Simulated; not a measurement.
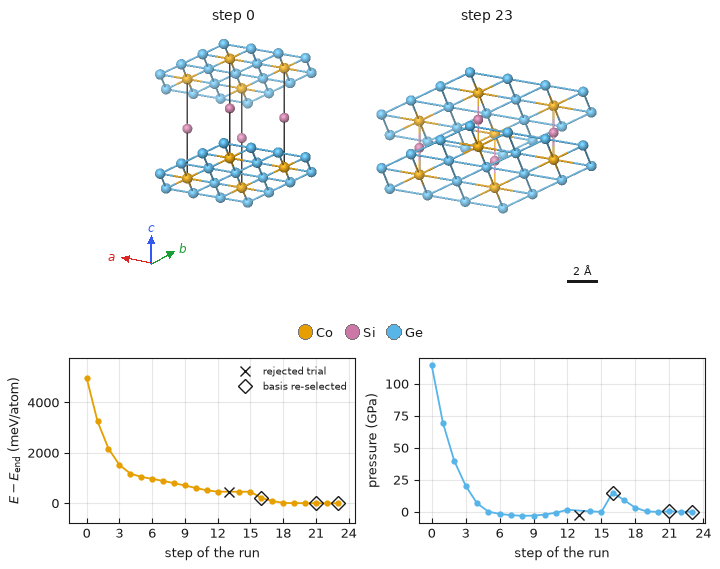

First and last geometry of a relaxation of a crystal of CoSiGe₃ (a generated structure, set up in P6/mmm) (coarse preliminary run), with the history of the run. The picture is a ball-and-stick view of the cell of the calculation, seen from a free direction.

These are results of DFT PBE, scalar-relativistic, plane waves, PAW, not measurements. Set-up: plane-wave cutoff 420 eV; k-point mesh 6 × 6 × 2; occupations gaussian; smearing width 0.1 eV; collinear spin; cell and atoms relaxed; force threshold 0.04 eV/Å; at most 70 steps.

What do the curves and the structures tell?

Answer. It converged. No atom moves by more than 0.005 Å relative to the cell. The volume changes by +4.0 %, with a = b 3.856 → 5.347 Å (+38.6 %), c 7.885 → 4.265 Å (−45.9 %). Near-neighbour distances that change, for instance: Co–Si 3.943 → 2.132 Å, Ge–Ge 1.928 → 2.673 Å, Co–Ge 1.928 → 2.673 Å. New bonds form, among them: Co–Si (3.94 → 2.13 Å). The space group stays P6/mmm (No. 191). After 19 accepted moves (23 points after the start) the energy has fallen by 4979 meV per atom. All forces vanish by symmetry, so only the cell relaxes. Pressure: 114.50 GPa at the start and 0.05 GPa at the end. The line search rejected the trial step at point 13 of the run. At 3 points the geometry stayed and the basis and grid were re-selected for the new cell (energy shift of 245 meV per atom at most each time). The program noted that the starting moments weren't kept. The run may lie on a higher electronic state than the lowest, so the end point isn't shown to be the ground-state structure. Cost: 10 min on 1 thread of Intel(R) Xeon(R) Processor @ 2.50GHz (Skylake/Cascade Lake) (shared host), peak memory 0.48 GiB.

Limits of the set-up: the k-point mesh is coarse for a cell with partly filled bands.
